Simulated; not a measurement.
# Single-point calculation of EuSe

The run: single-point calculation of EuSe (Fm-3m, 2 atoms in the cell). Method and program: DFT, PBE, plane waves, PAW, Ueff = 6 eV on Eu f, spin-polarised.

The structure was built on a prototype by a generator; it need not be a known phase. Figures and captions count atoms from 1; the log counts them from 0 in places.

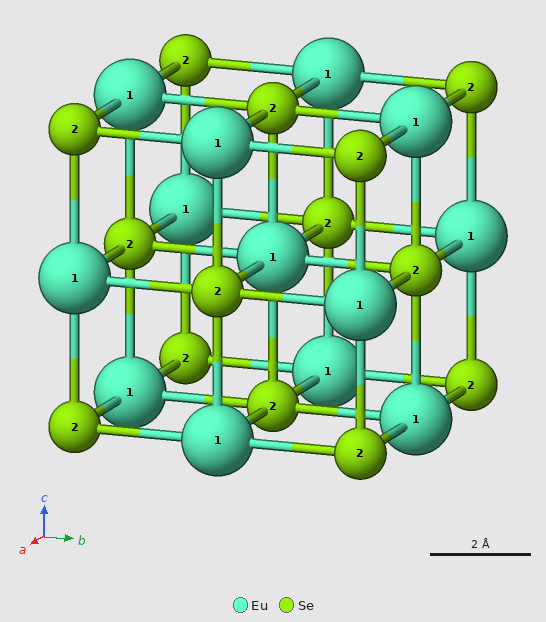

*The structure as given in the input (ball-and-stick view of the cell 4 times as large as that of the calculation, set on its symmetry axes, seen slightly off an axis; atoms are numbered from 1 in the order of the input). An atom can appear more than once, as a periodic image.*

Near neighbours in the periodic cell (some may lie outside the picture): Eu has 6 Se at 3.09 Å; Se has 6 Eu at 3.09 Å.

The input
```yaml
crystal:
  lattice:
    - [0.0, 3.0890002107, 3.0890002107]
    - [3.0890002107, 0.0, 3.0890002107]
    - [3.0890002107, 3.0890002107, 0.0]
  atoms:
    - { symbol: Eu, position: [0.5, 0.5, 0.5], spin: 7.0 }
    - { symbol: Se, position: [0.0, 0.0, 0.0] }
basis:
  ecutwfc: 420
  ecutrho_ratio: 4
kpoints:
  mp_grid: { grid: [6, 6, 6] }
hamiltonian:
  xc: pbe
  hubbard: { sites: [{ species: Eu, l: f, u_eff: 6.0 }] }
scf:
  occupations: { method: gaussian, width: 0.05 }
  initial_density: { chi_scale: 0.1 }
output:
  forces: true
  stress: true
magnetization:
  spin_polarized: true
```

Command:
```bash
dft run input.yaml --threads 4 --pin off --max-ram 6144MiB --backend cpu --events-out ev --progress --plain --runs-dir out
```

Output
```
Eu: projections on atomic orbitals take those of the free atom [Kr 4d10] 4f7 5s2 5p6 5d0 6s2, of charge +0.00 (hamiltonian.pseudopotentials.projection_atoms); the dataset's partial waves leave at most 1.0e-3 of an orbital's norm unspanned inside its sphere
Se: projections on atomic orbitals take those of the free atom [Ar] 3d10 4s2 4p4, of charge +0.00 (hamiltonian.pseudopotentials.projection_atoms); the dataset's partial waves leave at most 2.3e-6 of an orbital's norm unspanned inside its sphere
Engine: dft, aarch64-unknown-linux-gnu
Pseudopotentials: kind: paw
Pseudopotential: Eu, paw, valence charge 17, recommended cutoff 420 eV (normal), Eu.paw
Pseudopotential: Se, paw, valence charge 16, recommended cutoff 420 eV (normal), Se.paw
Functional definition: PBE
  parameter kappa = 0.804
  parameter beta = 0.06672455060314922
  exchange = pbe_x(kappa = kappa, mu = beta*pi^2/3)
  correlation = pbe_c(beta = beta)
Crystal: 2 atoms, lattice volume = 58.950 Å³
Basis set: ecut = 420 eV, 1139 PW (Γ), exchange–correlation on 60×60×60 points (8 copies of the dense FFT grid, shifted against one another)
Bands: 27, of which v1, the nominal top of the filled ones, is band 17 counted from 1 (16 counted from 0)
Symmetry: 48 space group operations
Space group: Fm-3m (ITA 225), of the structure as read, at distance tolerance 3.9e-5 Å
Magnetic group: BNS 225.116 (UNI 1618), of the structure as read, at distance tolerance 3.9e-5 Å
k-points: 16 of 216
Non-local potential: Eu, projectors of the file, l = 0: 3, l = 1: 2, l = 2: 2, l = 3: 3
Non-local potential: Se, projectors of the file, l = 0: 2, l = 1: 2, l = 2: 3, l = 3: 1
PAW form: soft (Blöchl's): semilocal exchange-correlation on the pseudo side does not see the compensation charge
PAW one-centre angular grid: Eu, 590 points (default); XC on 64 Gauss nodes
PAW one-centre angular grid: Se, 590 points (default); XC on 64 Gauss nodes
Initial density: superposition of atomic densities (chi_scale 0.1, normalization cell)
Initial wavefunctions: pseudopotential atomic-orbital guess
Functional: x = pbe(κ = 0.804, μ = 0.2195149727645171), c = pbe(β = 0.06672455060314922)
SCF iter   1: F=—  HF=-14237.604800 eV  |F-HF|=—  |Δ(HF+E_count)|=         —  Δρ=5.36e-2 (↑5.36e-2 ↓3.07e-2)  dr2=1.89e0  dr2_m=5.33e-1  M=7.000 μB ∫|m|=7.086 μB  β_m=0.30  ethr=3.10e-3  ⟨swp⟩=6.0  Hψ=3616  notcnv=0  defer=4
preconditioner: auto → none  [insulator: Δε(μ)=0.317 eV  Ē_g=14.433 eV  σ=0.050 eV  W_gap=0.59  n_scr=14 (ndim 8)  ℏωp=22.2 eV  f_vac=0.000  D(μ)=0.31/eV (n_scr^D=0)  ε∞_Penn≈3.4]
SCF iter   2: F=—  HF=-14238.118641 eV  |F-HF|=—  |Δ(HF+E_count)|=   5.14e-1  Δρ=2.66e-2 (↑2.66e-2 ↓1.83e-2)  dr2=2.92e-1  dr2_m=2.02e-1  M=7.000 μB ∫|m|=7.101 μB  β_m=0.39  ethr=3.10e-3  ⟨swp⟩=3.0  Hψ=1975  notcnv=0
SCF iter   3: F=—  HF=-14238.923509 eV  |F-HF|=—  |Δ(HF+E_count)|=   8.05e-1  Δρ=1.38e-2 (↑1.38e-2 ↓8.03e-3)  dr2=5.13e-2  dr2_m=5.06e-2  M=7.000 μB ∫|m|=7.129 μB  β_m=0.58  ethr=8.85e-4  ⟨swp⟩=3.0  Hψ=1699  notcnv=0
SCF iter   4: F=—  HF=-14239.404662 eV  |F-HF|=—  |Δ(HF+E_count)|=   4.81e-1  Δρ=4.53e-3 (↑4.53e-3 ↓1.82e-3)  dr2=1.05e-2  dr2_m=3.71e-3  M=7.000 μB ∫|m|=7.146 μB  β_m=0.62  ethr=1.55e-4  ⟨swp⟩=3.2  Hψ=1857  notcnv=0
SCF iter   5: F=—  HF=-14239.422599 eV  |F-HF|=—  |Δ(HF+E_count)|=   1.79e-2  Δρ=2.42e-3 (↑2.42e-3 ↓8.80e-4)  dr2=2.32e-3  dr2_m=1.20e-3  M=7.000 μB ∫|m|=7.146 μB  β_m=0.72  ethr=3.17e-5  ⟨swp⟩=2.0  Hψ=1843  notcnv=0
SCF iter   6: F=—  HF=-14239.424951 eV  |F-HF|=—  |Δ(HF+E_count)|=   2.35e-3  Δρ=3.95e-4 (↑3.95e-4 ↓1.44e-4)  dr2=9.47e-5  dr2_m=2.33e-5  M=7.000 μB ∫|m|=7.139 μB  β_m=0.64  ethr=7.02e-6  ⟨swp⟩=2.4  Hψ=1802  notcnv=0
SCF iter   7: F=—  HF=-14239.424915 eV  |F-HF|=—  |Δ(HF+E_count)|=   3.52e-5  Δρ=9.37e-5 (↑9.37e-5 ↓6.35e-5)  dr2=4.62e-6  dr2_m=2.40e-6  M=7.000 μB ∫|m|=7.138 μB  β_m=0.82  ethr=2.87e-7  ⟨swp⟩=2.0  Hψ=1472  notcnv=0
Initial density: handed on by an earlier stage of this run
iter 1 solved again at ethr=1.50e-8 eV; its pass at ethr=3.03e-6 eV (dr2=4.95e-6 eV) is discarded
SCF iter   1: F=—  HF=-14239.424917 eV  |F-HF|=—  |Δ(HF+E_count)|=         —  Δρ=1.23e-4 (↑1.23e-4 ↓6.41e-5)  dr2=8.19e-6  dr2_m=3.27e-6  M=7.000 μB ∫|m|=7.138 μB  ethr=1.50e-8  ⟨swp⟩=2.2  Hψ=7146  notcnv=0
iteration 1: the SCF starts in the orbital order of the open f shells that the search before it chose, by its bands or by converging an SCF in each of two, with that order's moments; no other order was found more than 0.2 meV higher (one found slightly lower counts as degenerate)
preconditioner: auto → none  [insulator: Δε(μ)=0.755 eV  Ē_g=14.070 eV  σ=0.050 eV  W_gap=1.00  n_scr=14 (ndim 8)  ℏωp=22.2 eV  f_vac=0.021  D(μ)=0.00/eV (n_scr^D=0)  ε∞_Penn≈3.5]
SCF iter   2: F=—  HF=-14239.424932 eV  |F-HF|=—  |Δ(HF+E_count)|=   1.43e-5  Δρ=2.05e-4 (↑2.05e-4 ↓4.47e-5)  dr2=3.14e-5  dr2_m=4.25e-6  M=7.000 μB ∫|m|=7.137 μB  β_m=0.30  ethr=1.50e-8  ⟨swp⟩=2.4  Hψ=1610  notcnv=0
SCF iter   3: F=—  HF=-14239.424919 eV  |F-HF|=—  |Δ(HF+E_count)|=   1.32e-5  Δρ=1.90e-5 (↑1.90e-5 ↓6.75e-6)  dr2=1.64e-7  dr2_m=7.40e-8  M=7.000 μB ∫|m|=7.137 μB  β_m=0.31  ethr=1.50e-8  ⟨swp⟩=2.0  Hψ=1230  notcnv=0
SCF iter   4: F=-14239.424919 eV  HF=-14239.424919 eV  |F-HF|=7.35e-8  |Δ(HF+E_count)|=   4.02e-8  Δρ=1.09e-5 (↑1.09e-5 ↓6.43e-6)  dr2=2.26e-8  dr2_m=3.92e-8  M=7.000 μB ∫|m|=7.137 μB  ethr=3.03e-10  ⟨swp⟩=6.0  Hψ=3586  notcnv=0
SCF 1 converged in 4 iterations: F = -14239.424919 eV  dr2 = 2.26e-8
  greatest PAW one-centre occupation: 1.000 electrons in one spin orbital (limit 2), on the Eu atom at site 0 (counted from 0), in its partial waves of l = 0
SCF converged after 11 iterations (7 of them in the search for the orbital order of the open f shells)
Magnetization: 7.0000 μB (20.0000 up, 13.0000 down)
Absolute magnetization: 7.1328 μB (∫|ρ↑−ρ↓|, with the PAW one-centre terms)
Spin contamination: 0.0089 ħ² per cell (⟨S²⟩ above its minimum at these occupations)
Per-site moments (μB) at R_I (Å): [(6.891485970910827, 1.27421258691375), (-0.0639969998397988, 1.27421258691375)]
Free energy (F): -14239.424919 eV
Harris-Foulkes:  -14239.424919 eV  (|F-HF|=7.35e-8)
Internal energy: -14239.424919 eV  (E = F + TS)
E sigma→0 (E₀):  -14239.424919 eV
Fermi energy:    9.736329 eV
--- Per-component energies (eV) ---
  E_band       = -383.318390
  E_kinetic    = 470.241654
  E_local      = -4405.364002  (includes V_loc(G=0)·N_el)
  E_nonlocal   = -115.571976
  E_hartree    = 1999.039615
  E_xc         = -281.974547
  E_vxc        = -301.811158  (∫ρ·V_xc dr)
  E_hubbard    = 0.103363  (on-site DFT+U / exact-exchange correction)
  E_vhub       = -20.761412  (the Hubbard potential's part of the band-sum identity)
  E_paw        = -8302.998630  (= ΣΔE_a)
  E_vpaw       = -8.121578  (= ΣTr[D̂ρ^β])
  E_aug_tail   = -0.000589  (compensation charges beyond the density's cutoff)
  E_ewald      = -3602.899808
  E_smearing   = -0.000000  (= −TS)
  E_closure    = -0.000000  (closes the sum)
  Σ components = -14239.424919   (vs F -14239.424919, Δ=0.00e0)
--- Forces (eV/Å), atoms counted from 1 ---
  atom   1  Eu     0.00000000    -0.00000000    -0.00000000
  atom   2  Se    -0.00000000    -0.00000000    -0.00000000
  max |Σ_I F_I| component: 7.33e-29 eV/Å
--- Stress (GPa, compression-positive) ---
        1.060157      -0.000000      -0.000000
        0.000000       1.060157       0.000000
       -0.000000       0.000000       1.060157
  P = ⅓ Tr σ = 1.0602 GPa (10.602 kbar)
--- Band table (eV; the first three rows and the last of 32) ---
  k-point 0 ↑: bands = ["-37.1774", "-37.1774", "-37.1724", "-37.1724", "-37.1724", "-30.3891", "-9.2162", "-9.2162", "-9.2162", "-2.8981", "7.3949", "7.3949", "7.3949", "7.9904", "8.1534", "8.1534", "8.1534", "9.3617", "9.3617", "9.3617", "11.3211", "11.8799", "11.8799", "11.8799", "12.6887", "12.6887", "17.6789"]
  k-point 1 ↑: bands = ["-37.1774", "-37.1774", "-37.1724", "-37.1724", "-37.1724", "-30.3872", "-9.2830", "-9.2201", "-9.2201", "-2.7298", "6.9531", "7.3610", "7.3610", "8.0086", "8.1217", "8.1217", "8.1545", "8.6274", "8.8746", "8.8746", "11.8611", "12.3246", "12.3246", "12.8763", "13.6173", "13.6173", "18.5540"]
  k-point 2 ↑: bands = ["-37.1774", "-37.1774", "-37.1724", "-37.1724", "-37.1724", "-30.3831", "-9.4101", "-9.2280", "-9.2280", "-2.3847", "5.9992", "7.2552", "7.2552", "8.0308", "8.0635", "8.0635", "8.1568", "8.2241", "8.2982", "8.2982", "12.4636", "13.3833", "13.3833", "14.5143", "15.5047", "15.5047", "18.1123"]
  k-point 15 ↓: bands = ["-37.1889", "-37.1888", "-37.1839", "-37.1839", "-37.1838", "-27.2404", "-7.0764", "-7.0073", "-7.0024", "-2.4285", "7.1396", "7.2347", "7.5570", "11.9136", "14.4869", "14.5883", "15.5322", "16.3664", "16.6694", "18.2005", "18.5329", "18.6394", "18.7376", "18.8052", "18.8713", "18.8813", "19.4878"]
Occupation matrices written to [file]
```

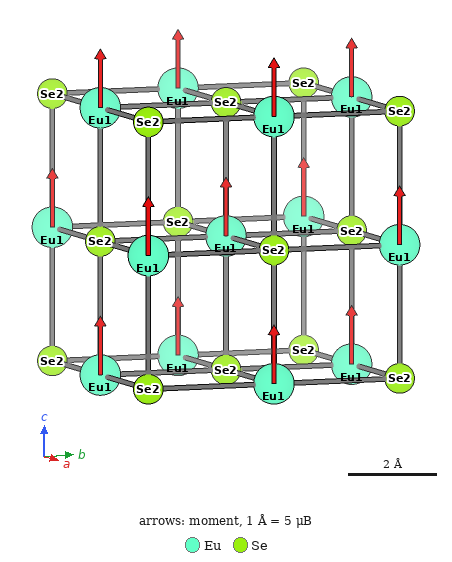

*Magnetic moments of the sites as red arrows (ball-and-stick view of the cell 4 times as large as that of the calculation, set on its symmetry axes, seen slightly off an axis; atoms are numbered from 1 in the order of the input); small moments hardly show. The run is collinear, so the axis drawn is arbitrary.*

Site moments: Eu1 (6.89 μB); Se2 (−0.06 μB). They are counted near the atoms and needn't add up to the moment of the cell.

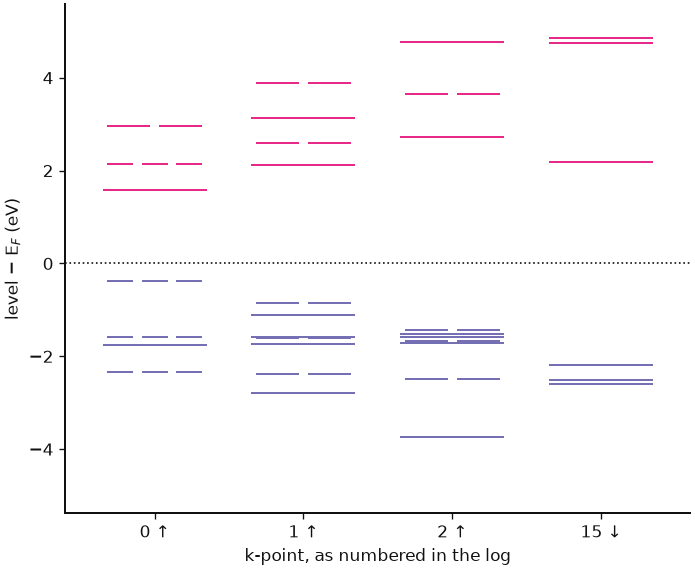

*Kohn–Sham levels near the Fermi level (dotted) at the few k-points that the log prints; levels within 0.02 eV of each other stand side by side.*

Among these points the highest filled and lowest empty levels are 1.96 eV apart; the gap on the full mesh, 0.75 eV, has an edge at a point that isn't printed.

Summary

```tsv
quantity	value
outcome	converged
space group (tolerance 0.01 Å)	Fm-3m (225)
electrons treated	33
free energy	−14239.4249 eV
Fermi energy	9.736 eV
gap on the k-point mesh	0.75 eV
net moment of the cell	7.00 μB
integrated absolute moment	7.13 μB
pressure	1.06 GPa
largest force (length of the vector)	under 0.001 eV/Å
hardware	4 threads of Arm Neoverse V2, 24 GiB of memory available, shared host
wall time	2.6 s (CPU time 8.4 s)
peak memory	0.41 GiB
```

Settings chosen away from the usual ones: scf.initial_density.chi_scale = 0.1. The program warns: the state was not tested for a lower one. DFT+U on an f shell has many self-consistent states, and spin–orbit coupling is left out here.
